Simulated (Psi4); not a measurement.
Optimise calculation, with input and output: H2O (charge +1)

H2O, charge +1, multiplicity 2, set up with M11-L/pcseg-2, UKS, dispersion D3M(BJ), sfX2C (Psi4 1.11).

The geometry comes from this level: GFN2-xTB.

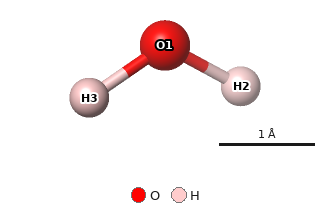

*The structure as given in the input (ball-and-stick view, seen at an oblique angle; atoms are numbered from 1 in the order of the input).*

Bond lengths as drawn: H–O 1.00 Å.

Input file (calc.py)
```python
import psi4

psi4.set_memory('1600 MB')
psi4.set_num_threads(1)
psi4.set_output_file('h2o.out', False)

m = psi4.geometry("""
1 2
O     -0.257730     0.170410    -0.119700
H      0.490020     0.658280     0.340630
H     -0.232290    -0.828700    -0.220940
units angstrom
""")

psi4.set_options({
    'basis': 'pcseg-2',
    'reference': 'uks',
    'geom_maxiter': 60,
    'g_convergence': 'qchem',
    'relativistic': 'x2c',
})

e_tot = psi4.optimize("m11-l-d3mbj", molecule=m)
print('E =', round(e_tot, 9))
m.save_xyz_file('final.xyz', False)
for k, v in sorted(psi4.core.scalar_variables().items()):
    print(f'{k:45s} {v:18.10f}')
```

Run on 1 thread of INTEL XEON PLATINUM @ 2.30GHz (Emerald Rapids), 24 GiB of memory available, shared host.

Run as:
```bash
python calc.py
```

Log
```
Psi4 1.11 release
```

Standard output
```
Traceback (most recent call last):
  [frames left out]
```

What the run reported

```tsv
quantity	value
outcome	refused by the program
```

Some settings of this run were drawn to be unusual or wrong (dispersion set to D3M(BJ) (from D3(BJ)+ATM)). The program refused the input.

The Psi4 run behind this (3 atoms in its input) lasted 1.2 s of wall time on one thread of Intel Xeon Platinum 8581C (Emerald Rapids). The machine was shared with other jobs, which can slow a run.
